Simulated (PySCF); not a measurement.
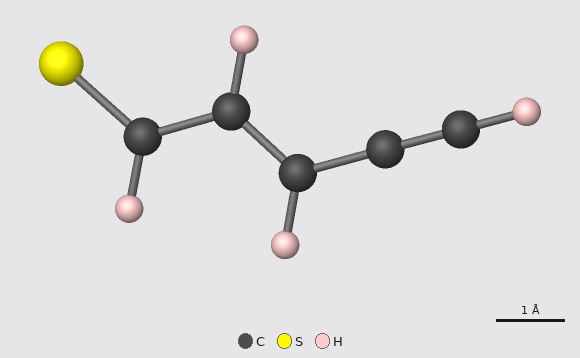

This is the input geometry for a relaxation of C5H4S. Style: ball-and-stick. Shown at a tilt.

The start comes from GFN2-xTB.

Method: PySCF 2.14.0, density-fitted response routines, PBE0-D3(BJ)/def2-SVP geometry optimisation, gas phase.

```xyz
10

C     2.8331   -0.1678   -0.1012
C     1.6411   -0.3342   -0.1333
C     0.2586   -0.5367   -0.1742
C    -0.6416    0.4223    0.1405
C    -2.0405    0.2006    0.0943
S    -3.1478    1.3420    0.4689
H     3.8716   -0.0201   -0.0725
H    -0.0731   -1.5222   -0.4798
H    -0.3067    1.4052    0.4437
H    -2.3857   -0.7846   -0.2091
```

> Predict the outcome.

Over 5 geometry steps the energy falls by 0.054 eV. The largest force component goes from 1.1 to 0.0099 eV/Å. The largest moves after the best rigid fit, 0.079 Å, are those of S6 and H7. By element the largest moves are S 0.079 Å, H 0.078 Å, C 0.041 Å. Near-neighbour distances that change, for instance: C1–H7 1.049 → 1.075 Å, C4–C5 1.417 → 1.440 Å, C5–H10 1.087 → 1.103 Å, C2–C3 1.398 → 1.413 Å. Among the angles between lasting bonds that change: C4–C5–H10 117.7° → 115.0°. The run took of the order of 17 core-seconds on a shared host.

The structure at the end:

```xyz
10

C     2.8643   -0.1936   -0.1086
C     1.6568   -0.3283   -0.1325
C     0.2559   -0.5086   -0.1670
C    -0.6474    0.4545    0.1480
C    -2.0647    0.2077    0.0952
S    -3.2142    1.2993    0.4641
H     3.9317   -0.0681   -0.0859
H    -0.1070   -1.4994   -0.4692
H    -0.3164    1.4514    0.4535
H    -2.3502   -0.8104   -0.2201
```

The end point in the same view:

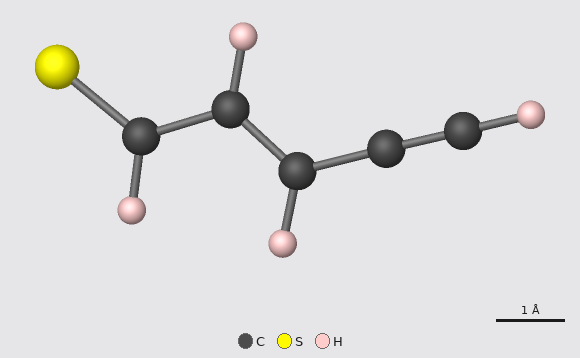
